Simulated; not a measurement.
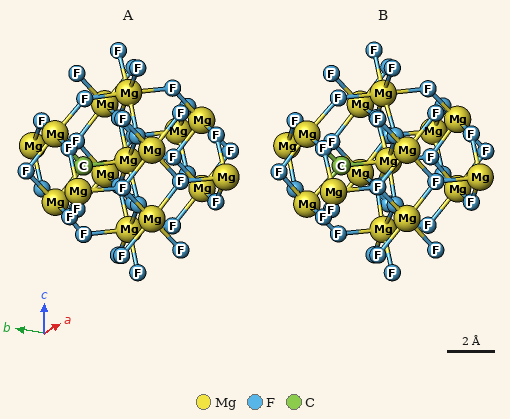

Two geometries of a defect cell of composition Mg24F47C, drawn at one scale. One is the start of a relaxation, the other its converged end. A ball-and-stick model of the atoms within 5.0 Å of the atom that moves most (axes of the cell of the calculation (origin shifted)), seen from a free direction.

The calculation used DFT, PBEsol, PAW, plane waves. (plane-wave cutoff 420 eV; k-point mesh 1 × 1 × 1; mesh shifted by (0.25, 0.25, 0.25); collinear spin; atoms relaxed in a fixed cell; force threshold 0.03 eV/Å; at most 80 steps)

> Which geometry has the lower energy?

Structure B is the relaxed one. The atoms of the start lie slightly off their symmetric places, so part of the fall in energy undoes that. Over 3 geometry steps the energy falls by 1.120 eV per cell of the calculation. The largest force component goes from 2.2 to 0.014 eV/Å. A Mg atom moves most: 0.24 Å roughly along [2 −3 0]. By element the largest moves are Mg 0.24 Å, F 0.13 Å, C 0.13 Å. The cell stays as it was. Some distances before and after: C–Mg 1.953 → 2.202 Å, C–Mg 2.018 → 2.202 Å, F–Mg 2.025 → 1.888 Å, C–Mg 2.002 → 2.110 Å. Among the angles between lasting bonds that change: Mg–C–Mg 101.1° → 91.0°, Mg–C–Mg 127.7° → 134.4°, F–Mg–F 87.1° → 93.6°.

Timing: the PBEsol relaxation behind this (72 atoms in its input) took 4.9 s of wall time on one NVIDIA GB200 GPU, with 8 threads of Arm Neoverse V2. Command: `dft run in.yaml --threads 8 --pin off --max-ram 118750MiB --runs-dir r --events-out ev --progress --plain --backend cuda --devices 0, --max-vram 170GiB`. The host was shared, and the program was a development build.
